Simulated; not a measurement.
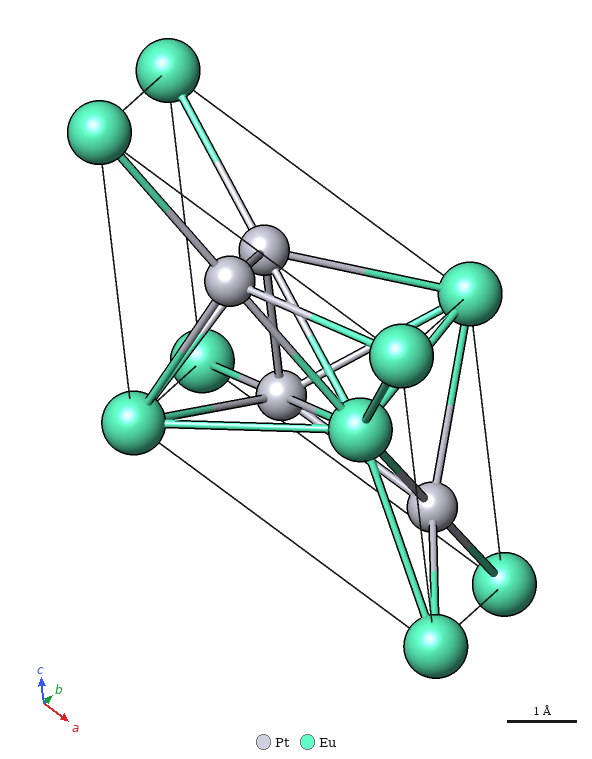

Ball-and-stick drawing of the structure, looking slightly off an axis. The lines enclose the cell (the run's own, in a reduced setting); boundary atoms appear with their images.

```
CELL_PARAMETERS angstrom
-0.00030 -3.89663 3.89307
-0.00053 3.89665 3.89306
-3.89729 0.00010 -3.89277
ATOMIC_POSITIONS crystal
Pt 0.37762 0.62920 0.75234
Pt 0.37762 0.12919 0.75230
Pt 0.87762 0.62917 0.25230
Pt 0.37765 0.62920 0.25234
Eu 0.00261 0.00420 0.00233
Eu 0.75263 0.25420 0.50233
```

Method: DFT, PAW plane waves, PBE; a cutoff energy of 420 eV, k-points about 0.37 Å⁻¹ apart, Fermi-Dirac smearing of 0.025 eV, collinear spins.

Give the magnetic order and the moments.

In the lowest state found: ferromagnetic (within this cell). Site moments: 2 Eu +6.7 μB. The net spin moment of the whole cell is 13.8 μB, including what lies between the atoms and on sites without an arrow.

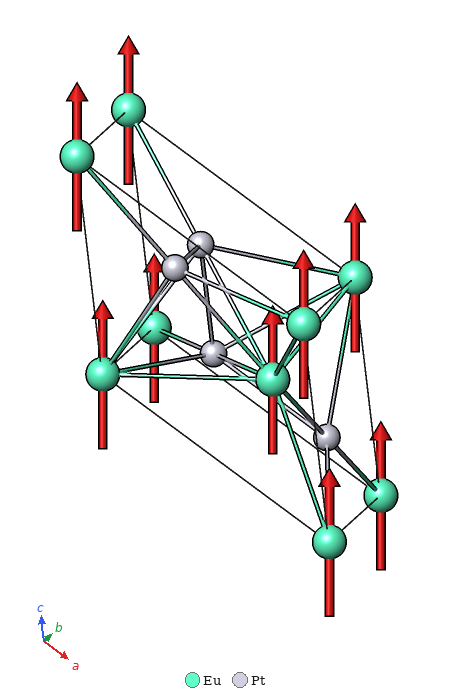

Arrows are the site magnetic moments above 0.25 μB; longer means larger, and red and blue are up and down (without spin-orbit coupling the axis itself is arbitrary).

The structure comes from a known structure type with the cell strained and the atoms shaken on purpose. Cell shown after relaxation with the program, DFT, PAW plane waves, PBE.

Cost: the run behind this (6 atoms in its input) took 3.5 min of wall time on 2 threads of Intel Xeon Platinum 8259CL (Skylake/Cascade Lake), with a peak memory of 0.73 GiB. Command: `dft run input.yaml --threads 2 --pin off --max-ram 4096MiB --backend cpu --events-out ev --progress --plain --runs-dir out`. The host was shared, so the time is rough. The program was a development build.
